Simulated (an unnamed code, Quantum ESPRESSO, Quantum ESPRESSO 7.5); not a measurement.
# Band edges of 1T-PdTe2, 1 layer under strain

How do the band edges of 1T-PdTe2, 1 layer move against the vacuum when the sheet is stretched?

Program: Quantum ESPRESSO 7.5. Level of theory: plane-wave DFT, PBE, GBRV ultrasoft pseudopotentials (geometry by the unnamed code with PAW datasets; geometry under PBE). Results are calculated unless marked as measured.

**1. Set-up**

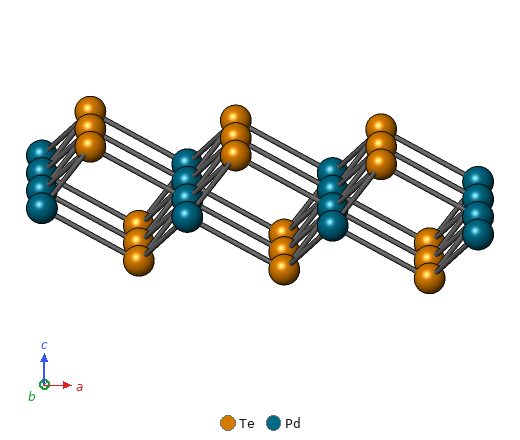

The cell as given, nearly edge on (tellurium orange, palladium blue). 3×3×1 cells are drawn. Some periodic images of atoms are drawn too.

The cell holds 3 atoms: 2 Te and 1 Pd. Its edges and angles: a = 4.030 Å, b = 4.030 Å, c = 17.541 Å, α = 90.0°, β = 90.0°, γ = 120.0°. It derives from PdTe2. Vacuum lies along c.

**2. Relaxation with the unnamed code**

The geometry comes first, from a plane-wave PAW code, so that the later runs on this slab share one structure.

The input, input.yaml:

```yaml
crystal:
  lattice:
    - [4.03, 0.0, 0.0]
    - [-2.015, 3.4900823773, 0.0]
    - [0.0, 0.0, 17.5409979667]
  atoms:
    - { symbol: Te, position: [0.6666666667, 0.3333333333, 0.4275697434] }
    - { symbol: Pd, position: [0.0, 0.0, 0.5] }
    - { symbol: Te, position: [0.3333333333, 0.6666666667, 0.5724302566] }
kpoints:
  mp_grid: { grid: [12, 12, 1] }
hamiltonian:
  xc: pbe
scf:
  occupations: { method: fermi_dirac, width: 0.05 }
  convergence: { dr2_threshold: 1.0e-08 }
efield:
  axis: 3
  dipole_correction: true
  ramp_position: 0.97
  ramp_width: 0.04
relax:
  f_tol: 0.01
  cell: { fix: [c, alpha, beta] }
output:
  write_potential: true
  write_density: true
  volumetric_format: npy
```

Run with:

```
> dft run input.yaml --threads 4 --pin off --max-ram 8192MiB --backend cpu --events-out ev --progress --plain --runs-dir out
```

Numbers of over 12 decimals in the logs are rounded to 6 here.

The log of the run:

```text
Warning: relax.cell: scf.convergence.dr2_threshold = 1e-8 eV is looser than the 3e-10 eV advised for a relaxation that steers and ends on the stress (1e-10 eV for each atom of the cell: 3). What an SCF threshold leaves in a stress goes as its square root, and in the free energy as the threshold itself, and one threshold admits the most on a small cell: [figures from the program's tests cut] Set scf.convergence.dr2_threshold to 3e-10 eV or tighter. The threshold is an SCF's pass mark: one that does not reach it within its budget of iterations ends unconverged, or closes short of it on a stop that the run arms, and scf.convergence.dr2_threshold's page says what that costs each kind of run
Engine: dft, aarch64-unknown-linux-gnu
Pseudopotentials: kind: paw
Pseudopotential: Te, paw, valence charge 16, recommended cutoff 420 eV (normal), Te.paw
Pseudopotential: Pd, paw, valence charge 18, recommended cutoff 420 eV (normal), Pd.paw
Functional definition: PBE
  parameter kappa = 0.804
  parameter beta = 0.066725
  exchange = pbe_x(kappa = kappa, mu = beta*pi^2/3)
  correlation = pbe_c(beta = beta)
Crystal: 3 atoms, lattice volume = 246.715 Å³
Basis set: ecut = 420 eV, 4871 PW (Γ), exchange–correlation on 54×54×240 points (8 copies of the dense FFT grid, shifted against one another)
Bands: 30, of which v1, the nominal top of the filled ones, is band 25 counted from 1 (24 counted from 0)
Symmetry: 6 space group operations
k-points: 19 of 144 (time reversal used)
Non-local potential: Te, projectors of the file, l = 0: 2, l = 1: 2, l = 2: 2, l = 3: 2
Non-local potential: Pd, projectors of the file, l = 0: 2, l = 1: 2, l = 2: 2, l = 3: 1
PAW form: soft (Blöchl's): semilocal exchange-correlation on the pseudo side does not see the compensation charge
PAW one-centre angular grid: Te, 590 points (default); XC on 64 Gauss nodes
PAW one-centre angular grid: Pd, 590 points (default); XC on 64 Gauss nodes
Initial density: superposition of atomic densities (neutral atoms: chi_scale 0, normalization atom), corrected by the library's trained network
Initial wavefunctions: pseudopotential atomic-orbital guess
Functional: x = pbe(κ = 0.804, μ = 0.219515), c = pbe(β = 0.066725)
SCF iter   1: F=—  HF=-20933.388137 eV  |F-HF|=—  |Δ(HF+E_count)|=         —  Δρ=2.21e-3  dr2=1.96e-2  ethr=1.77e-3  p=0.000 e·Å  D=2.37e-4 V/Å  ΔV_dip=-0.00 eV  dr2_dipole=1.30e-6  V_vac-E_F(+/−)=4.50/4.51 eV  ⟨swp⟩=9.3  Hψ=2952  notcnv=0
efield: sawtooth ramp at fractional position 0.9700 (set: `efield.ramp_position`, or a place that a band, a saddle search or an elastic batch's reference lends), width 0.0400; the density the first Hamiltonian is built on has a dipole p = 0.000 e·Å; the dipole correction subtracts the counter field D = 2.37e-4 V/Å, which shifts the + side's vacuum level by -0.00 eV against the − side's; the planar-averaged density in the ramp window peaks in size at 3.3e-5 e/Å³
preconditioner: auto → Resta (q_TF=auto, 2.091 Å⁻¹)  ε∞=2.8  [insulator: Δε(μ)=0.411 eV  Ē_g=8.319 eV  σ=0.050 eV  W_gap=0.97  n_scr=40 (ndim 8)  ℏωp=11.1 eV  f_vac=0.652  D(μ)=0.09/eV (n_scr^D=0)  ε∞_Penn≈2.8  vacuum switching on, ρ_ref=5.0e-3 e/Å³]
SCF iter   2: F=—  HF=-20933.388527 eV  |F-HF|=—  |Δ(HF+E_count)|=   3.90e-4  Δρ=2.29e-3  dr2=2.08e-2  ethr=3.91e-5  p=-0.000 e·Å  D=-9.43e-5 V/Å  ΔV_dip=0.00 eV  dr2_dipole=3.80e-6  V_vac-E_F(+/−)=4.51/4.51 eV  ⟨swp⟩=2.2  Hψ=1274  notcnv=0  defer=1
SCF iter   3: F=—  HF=-20933.385563 eV  |F-HF|=—  |Δ(HF+E_count)|=   2.96e-3  Δρ=4.48e-4  dr2=5.41e-4  ethr=3.91e-5  p=0.000 e·Å  D=1.12e-4 V/Å  ΔV_dip=-0.00 eV  dr2_dipole=3.67e-7  V_vac-E_F(+/−)=4.47/4.48 eV  ⟨swp⟩=2.0  Hψ=748  notcnv=0  defer=1
SCF iter   4: F=—  HF=-20933.385792 eV  |F-HF|=—  |Δ(HF+E_count)|=   2.28e-4  Δρ=1.60e-4  dr2=1.06e-4  ethr=1.08e-6  p=-0.000 e·Å  D=-2.50e-4 V/Å  ΔV_dip=0.00 eV  dr2_dipole=7.72e-6  V_vac-E_F(+/−)=4.43/4.43 eV  ⟨swp⟩=2.2  Hψ=869  notcnv=0  defer=1
SCF iter   5: F=—  HF=-20933.385792 eV  |F-HF|=—  |Δ(HF+E_count)|=   7.09e-7  Δρ=7.26e-5  dr2=9.03e-5  ethr=2.13e-7  p=0.001 e·Å  D=4.26e-4 V/Å  ΔV_dip=-0.01 eV  dr2_dipole=2.30e-5  V_vac-E_F(+/−)=4.42/4.43 eV  ⟨swp⟩=3.0  Hψ=1202  notcnv=0  defer=1
SCF iter   6: F=—  HF=-20933.385798 eV  |F-HF|=—  |Δ(HF+E_count)|=   6.01e-6  Δρ=4.37e-5  dr2=1.43e-5  ethr=1.81e-7  p=-0.000 e·Å  D=-1.39e-4 V/Å  ΔV_dip=0.00 eV  dr2_dipole=1.88e-6  V_vac-E_F(+/−)=4.43/4.42 eV  ⟨swp⟩=1.8  Hψ=591  notcnv=0  defer=1
SCF iter   7: F=—  HF=-20933.385806 eV  |F-HF|=—  |Δ(HF+E_count)|=   7.70e-6  Δρ=1.23e-5  dr2=5.98e-7  ethr=2.85e-8  p=-0.000 e·Å  D=-2.44e-5 V/Å  ΔV_dip=0.00 eV  dr2_dipole=5.78e-8  V_vac-E_F(+/−)=4.43/4.43 eV  ⟨swp⟩=2.0  Hψ=627  notcnv=0  defer=1
SCF iter   8: F=—  HF=-20933.385828 eV  |F-HF|=—  |Δ(HF+E_count)|=   2.21e-5  Δρ=3.25e-6  dr2=6.63e-8  ethr=1.20e-9  p=-0.000 e·Å  D=-6.43e-7 V/Å  ΔV_dip=0.00 eV  dr2_dipole=1.96e-11  V_vac-E_F(+/−)=4.43/4.43 eV  ⟨swp⟩=2.0  Hψ=773  notcnv=0  defer=1
SCF iter   9: F=-20933.385828 eV  HF=-20933.385828 eV  |F-HF|=1.52e-9  |Δ(HF+E_count)|=   1.51e-9  Δρ=9.41e-7  dr2=5.66e-9  ethr=2.00e-11  p=-0.000 e·Å  D=-9.37e-7 V/Å  ΔV_dip=0.00 eV  dr2_dipole=1.04e-11  V_vac-E_F(+/−)=4.43/4.43 eV  ⟨swp⟩=7.6  Hψ=3637  notcnv=0
SCF 1 converged in 9 iterations: F = -20933.385828 eV  dr2 = 5.66e-9
  greatest PAW one-centre occupation: 0.999 electrons in one spin orbital (limit 2), on the Pd atom at site 1 (counted from 0), in its partial waves of l = 0
relax step   1: F+E_penalty+E_count = -20933.38582802 eV  Δ(F+E_penalty+E_count) = +0.000e0 eV  max|allowed force component| = 1.014e0 eV/Å  Δτ_max = 0.0000 Å  P = +1.561 GPa  Ω = 246.715 Å³  fix = [c, alpha, beta]  reactions: c +1.673 GPa  (9 SCF iters, accepted)
Crystal: 3 atoms, lattice volume = 249.257 Å³
Basis set: ecut = 420 eV, 4907 PW (Γ), exchange–correlation on 54×54×240 points (8 copies of the dense FFT grid, shifted against one another)
Initial density: handed on by an earlier stage of this run
Initial wavefunctions: those handed on with the density
iter 1 solved again at ethr=7.54e-5 eV; its pass at ethr=3.10e-3 eV (dr2=3.77e-2 eV) is discarded
SCF iter   1: F=—  HF=-20933.419194 eV  |F-HF|=—  |Δ(HF+E_count)|=         —  Δρ=5.17e-3  dr2=4.01e-2  ethr=7.54e-5  p=-0.000 e·Å  D=-5.15e-6 V/Å  ΔV_dip=0.00 eV  dr2_dipole=1.44e-10  V_vac-E_F(+/−)=4.65/4.65 eV  ⟨swp⟩=1.7  Hψ=3516  notcnv=0
[...]
SCF iter   6: F=—  HF=-20933.491554 eV  |F-HF|=—  |Δ(HF+E_count)|=   2.84e-5  Δρ=1.79e-5  dr2=7.80e-6  ethr=9.02e-9  p=-0.000 e·Å  D=-1.13e-4 V/Å  ΔV_dip=0.00 eV  dr2_dipole=2.36e-6  V_vac-E_F(+/−)=4.52/4.52 eV  ⟨swp⟩=2.0  Hψ=774  notcnv=0
SCF iter   7: F=—  HF=-20933.491554 eV  |F-HF|=—  |Δ(HF+E_count)|=   3.83e-7  Δρ=9.95e-6  dr2=2.04e-6  ethr=9.02e-9  p=0.000 e·Å  D=6.17e-5 V/Å  ΔV_dip=-0.00 eV  dr2_dipole=5.93e-7  V_vac-E_F(+/−)=4.52/4.52 eV  ⟨swp⟩=1.9  Hψ=630  notcnv=0
SCF iter   8: F=—  HF=-20933.491554 eV  |F-HF|=—  |Δ(HF+E_count)|=   7.17e-8  Δρ=3.03e-6  dr2=1.54e-7  ethr=4.09e-9  p=0.000 e·Å  D=1.85e-5 V/Å  ΔV_dip=-0.00 eV  dr2_dipole=4.29e-8  V_vac-E_F(+/−)=4.52/4.52 eV  ⟨swp⟩=1.3  Hψ=576  notcnv=0
SCF iter   9: F=-20933.491554 eV  HF=-20933.491554 eV  |F-HF|=1.98e-9  |Δ(HF+E_count)|=   7.20e-9  Δρ=7.05e-7  dr2=3.54e-9  ethr=2.00e-11  p=0.000 e·Å  D=4.22e-6 V/Å  ΔV_dip=-0.00 eV  dr2_dipole=6.84e-10  V_vac-E_F(+/−)=4.52/4.52 eV  ⟨swp⟩=7.7  Hψ=3744  notcnv=0
SCF 3 converged in 9 iterations: F = -20933.491554 eV  dr2 = 3.54e-9
relax step   3: F+E_penalty+E_count = -20933.49155353 eV  Δ(F+E_penalty+E_count) = -7.478e-2 eV  max|allowed force component| = 1.002e-2 eV/Å  Δτ_max = 0.0927 Å  P = -0.060 GPa  Ω = 247.861 Å³  energy of the carried Pulay correction = -8.291e-5 eV  fix = [c, alpha, beta]  reactions: c +0.019 GPa  (9 SCF iters, accepted)
[...]
relax step   4: F+E_penalty+E_count = -20933.49214018 eV  Δ(F+E_penalty+E_count) = -5.866e-4 eV  max|allowed force component| = 8.550e-4 eV/Å  Δτ_max = 0.0058 Å  P = -0.025 GPa  Ω = 246.817 Å³  energy of the carried Pulay correction = -7.389e-6 eV  fix = [c, alpha, beta]  reactions: c +0.002 GPa  (8 SCF iters, accepted)
Initial wavefunctions: pseudopotential atomic-orbital guess (no wavefunctions were taken with the density)
iter 1 solved again at ethr=2.85e-6 eV; its pass at ethr=3.10e-3 eV (dr2=1.42e-3 eV) is discarded
SCF iter   1: F=—  HF=-20933.492093 eV  |F-HF|=—  |Δ(HF+E_count)|=         —  Δρ=3.92e-6  dr2=2.62e-8  ethr=2.85e-6  p=0.000 e·Å  D=2.37e-6 V/Å  ΔV_dip=-0.00 eV  dr2_dipole=1.63e-11  V_vac-E_F(+/−)=4.51/4.51 eV  ⟨swp⟩=3.0  Hψ=4281  notcnv=0
efield: sawtooth ramp at fractional position 0.9700 (set: `efield.ramp_position`, or a place that a band, a saddle search or an elastic batch's reference lends), width 0.0400; the density the first Hamiltonian is built on has a dipole p = 0.000 e·Å; the dipole correction subtracts the counter field D = 2.37e-6 V/Å, which shifts the + side's vacuum level by -0.00 eV against the − side's; the planar-averaged density in the ramp window peaks in size at 2.9e-6 e/Å³
eigensolver tolerance schedule: the retry pair's looser diagonalisation over-reported the residual by 54412.70 of it (diagonalisation noise at an unbounded share of the residual, at the tolerance the schedule requests for it); recorded, not acted on — ethr = c·dr2/N_el stays at c = 1.0e-1
preconditioner: auto → Resta (q_TF=auto, 2.091 Å⁻¹)  ε∞=2.9  [insulator: Δε(μ)=0.330 eV  Ē_g=8.077 eV  σ=0.050 eV  W_gap=0.91  n_scr=40 (ndim 8)  ℏωp=11.1 eV  f_vac=0.639  D(μ)=0.12/eV (n_scr^D=0)  ε∞_Penn≈2.9  vacuum switching on, ρ_ref=4.7e-3 e/Å³]
SCF iter   2: F=—  HF=-20933.492148 eV  |F-HF|=—  |Δ(HF+E_count)|=   5.51e-5  Δρ=4.15e-6  dr2=5.89e-8  ethr=5.23e-11  p=0.000 e·Å  D=3.25e-6 V/Å  ΔV_dip=-0.00 eV  dr2_dipole=8.32e-11  V_vac-E_F(+/−)=4.51/4.51 eV  ⟨swp⟩=4.2  Hψ=1758  notcnv=0
SCF iter   3: F=-20933.492148 eV  HF=-20933.492148 eV  |F-HF|=1.76e-9  |Δ(HF+E_count)|=   8.65e-9  Δρ=1.21e-6  dr2=2.43e-9  ethr=2.00e-11  p=0.000 e·Å  D=2.41e-6 V/Å  ΔV_dip=-0.00 eV  dr2_dipole=3.41e-12  V_vac-E_F(+/−)=4.51/4.51 eV  ⟨swp⟩=10.7  Hψ=4107  notcnv=0
SCF 5 converged in 3 iterations: F = -20933.492148 eV  dr2 = 2.43e-9
relax step   5: F+E_penalty+E_count = -20933.49214788 eV  Δ(F+E_penalty+E_count) = -7.696e-6 eV  max|allowed force component| = 8.599e-4 eV/Å  Δτ_max = 0.0000 Å  P = -0.025 GPa  Ω = 246.817 Å³  fix = [c, alpha, beta]  reactions: c +0.001 GPa  stress off target by 3.84e-2 GPa on what of the cell is left free  SCF on the basis re-selected at this cell (its energy is not comparable with the rows above)  (3 SCF iters)
basis re-selected at this cell: Δ(F+E_penalty+E_count) = -7.696e-6 eV, ΔP = -0.000 GPa vs the last step (what re-selecting the basis moved, of the pressure what is left beyond the Pulay correction that the steps carried, after the strain that the cell walked since its last selection, with what the two solves' SCF thresholds leave and, on support functions, any second-order correction that the steps lacked; it is no m [...]
WARN: The output density's exchange-correlation potential varies sharply where the density is thin. Do not read a vacuum level from v_tot or v_xc, or from such a field of the output density. On a cell that repeats whose density bears no net charge and no dipole along the vacuum's axis use v_es (v_loc + v_h of the components); under efield.dipole_correction with no amplitude use v_es + v_field, which holds any externa [...]
SCF converged after 3 iterations
Free energy (F): -20933.492148 eV
Harris-Foulkes:  -20933.492148 eV  (|F-HF|=1.76e-9)
Internal energy: -20933.490541 eV  (E = F + TS)
E sigma→0 (E₀):  -20933.491344 eV
Entropy (-TS):   -0.001607 eV (-0.536 meV/atom)
Fermi energy:    0.635734 eV
Dipole field:    D = 0.000005 V/Å  (p = 0.000006 e·Å, saw-weighted, corrected)
Work function:   Φ+ = 4.5105 eV   Φ− = 4.5106 eV
Levels:          The Fermi level and band energies are counted from a zero that moves with the ramp; work functions are not
--- Per-component energies (eV) ---
  E_band       = -1292.774085
  E_kinetic    = 873.213895
  E_local      = -31994.052160  (includes V_loc(G=0)·N_el)
  E_nonlocal   = -404.570811
  E_hartree    = 15870.388804
  E_xc         = -416.656262
  E_vxc        = -419.058501  (∫ρ·V_xc dr)
  E_paw        = -13074.675688  (= ΣΔE_a)
  E_vpaw       = -1089.080883  (= ΣTr[D̂ρ^β])
  E_aug_tail   = -0.000173  (compensation charges beyond the density's cutoff)
  E_efield     = 0.000000  (sawtooth field / dipole correction)
  E_vefield    = -0.000041  (∫n·V_field dr)
  E_ewald      = 8212.861854
  E_smearing   = -0.001607  (= −TS)
  E_closure    = -0.000000  (closes the sum)
  Σ components = -20933.492148   (vs F -20933.492148, Δ=0.00e0)
--- Forces (eV/Å), atoms counted from 1 ---
  atom   1  Te    -0.00000000    -0.00000000    -0.00085705
  atom   2  Pd    -0.00000000     0.00000000    -0.00000463
  atom   3  Te     0.00000000     0.00000000     0.00085900
  max |Σ_I F_I| component: 2.68e-6 eV/Å
--- Stress (GPa, compression-positive) ---
       -0.038427      -0.000000      -0.000000
       -0.000000      -0.038427      -0.000000
       -0.000000      -0.000000       0.001414
  P = ⅓ Tr σ = -0.0251 GPa (-0.251 kbar)
--- Band table (eV; the first three rows and the last of 19) ---
  k-point 0: bands = [... 21 lower, -1.4365, -0.1552, 0.5119, 0.5119, 2.1725, 2.1725, 4.3448, 4.5972, ... 1 higher]
  k-point 1: bands = [... 21 lower, -1.5091, -0.0613, 0.1905, 0.4105, 1.7599, 2.1121, 4.4910, 4.7980, ... 1 higher]
  k-point 2: bands = [... 21 lower, -1.7457, -0.4915, 0.1032, 0.2214, 0.9973, 2.0170, 4.7935, 5.0574, ... 1 higher]
  k-point 18: bands = [... 21 lower, -2.7086, -1.8753, -1.4769, -1.4769, 1.1178, 1.1178, 5.5412, 6.9743, ... 1 higher]
--- Relaxed structure (4 steps of the walk, 4 accepted, 1 SCFs on fresh bases) ---
  F+E_penalty+E_count = -20933.49214788 eV   max|allowed force component| = 8.599e-4 eV/Å   (the final SCF, on the basis selected at the relaxed cell)
  cell:  # Å, volume = 246.8166 Å³
    - [4.030833, 0.0, 0]
    - [-2.015416, 3.490803, 0]
    - [0, 0, 17.5409979667]
  atoms:
    - { symbol: Te, position: [0.666667, 0.333333, 0.421411] }
    - { symbol: Pd, position: [0, 0, 0.500000] }
    - { symbol: Te, position: [0.333333, 0.666667, 0.578589] }
```

It took 13 s on 4 threads of Arm Neoverse V2, shared host; peak memory 0.56 GiB; 47 s of CPU time.

The steps of the relaxation:

```
step  energy less that of the first step (eV)  largest force component (eV/Å)  pressure (GPa)  volume (Å³)
   1                                   0.0000                          1.0135            1.56       246.71
   2                                  -0.0309                          0.7162           -1.28       249.26
   3                                  -0.1057                          0.0100           -0.06       247.86
   4                                  -0.1063                          0.0009           -0.02       246.82
  5*                                  -0.1063                          0.0009           -0.03       246.82
```

Relaxation steps marked * repeat the geometry before them on a plane-wave basis chosen anew for their cell, so energy and pressure can jump there.

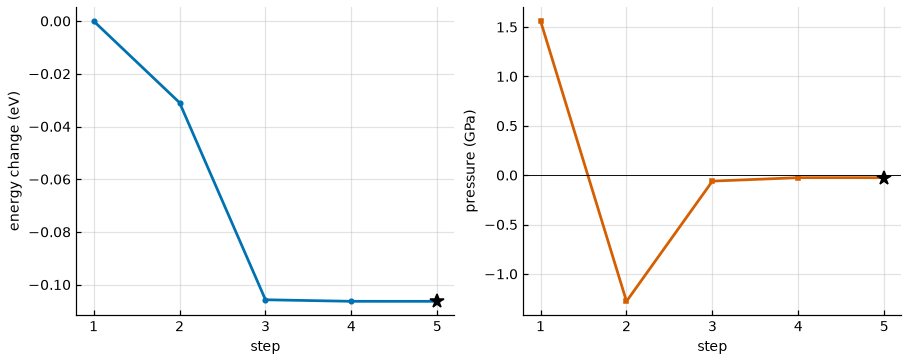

Energy and pressure along the relaxation. Stars mark steps on a basis chosen anew.

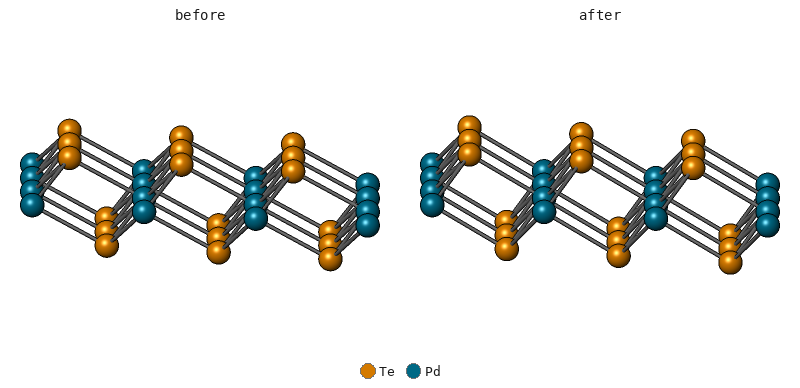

The structure before and after the relaxation, drawn at the same scale.

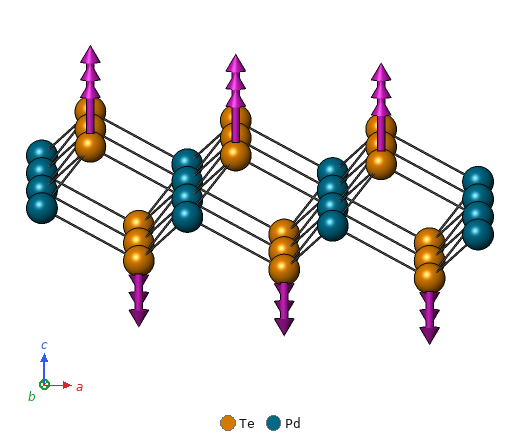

Displacements in the relaxation, exaggerated, measured against the changing cell; the longest in the cell stands for 0.11 Å. 3×3×1 cells are drawn. Some periodic images of atoms are drawn too.

```
cell as run  before  after  change
      a (Å)   4.030  4.031  +0.0 %
      b (Å)   4.030  4.031  +0.0 %
```

The atoms that moved most (Å, along periodic axes as changes of fractional coordinates times the final cell, across vacuum about the mean position):

```
atom     dx     dy      dz  length
 Te1  0.000  0.000  -0.108   0.108
 Te3  0.000  0.000   0.108   0.108
```

Final coordinates:

```xyz
3
Lattice="4.0308 0.0000 0.0000 -2.0154 3.4908 0.0000 0.0000 0.0000 17.5410" Properties=species:S:1:pos:R:3
Te    2.0154    1.1636    7.3920
Pd    0.0000    0.0000    8.7705
Te    0.0000    2.3272   10.1490
```

This step gave:

* free energy: -20933.4921 eV
* energy at zero smearing: -20933.4913 eV
* smearing term TS: 0.001607 eV
* Fermi energy: 0.6357 eV
* gap by band count: 0.3297 eV
* symmetry operations: 6
* dipole along the normal: 6.34e-6 e·Å
* vacuum level at the upper face over a Fermi level inside the gap: 4.511 eV
* vacuum level at the lower face over a Fermi level inside the gap: 4.511 eV

(Part 1 of 3 ends here.)

[Logs are printed without paths, hosts, clocks, repeated set-up lines and the standing remarks that a program may print on its own settings, such as how far it seeks lower states.]

[Hosts, paths, dates, database ids (printed as entryN), source tags and the programs' standing remarks are cut or masked in the printed files.]

[Maps of the electrostatic potential energy from the unnamed code leave out the sawtooth potential of an applied field or a dipole correction, so their vacuum need not be flat; planar profiles and work functions include it.]
